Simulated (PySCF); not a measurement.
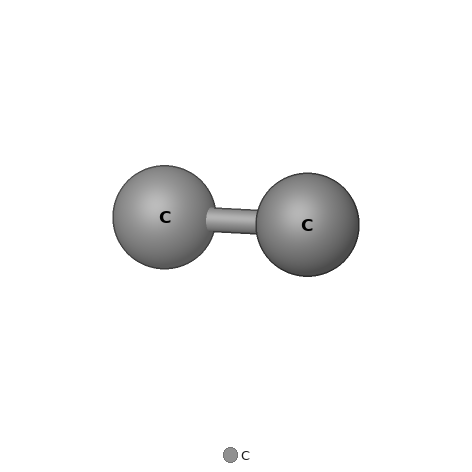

(Drawn from a calculation with PySCF.)

The picture shows a molecular structure as a ball-and-stick model.

Identify the structure.

It has 2 atoms: 2 carbon (C2). This geometry has D∞h symmetry.

The PBE0-D3(BJ)/def2-TZVP geometry optimisation behind this (2 atoms in its input) took 4.3 s on one thread of Arm Neoverse N1, with a peak memory of 0.27 GiB. The host was shared with other jobs.
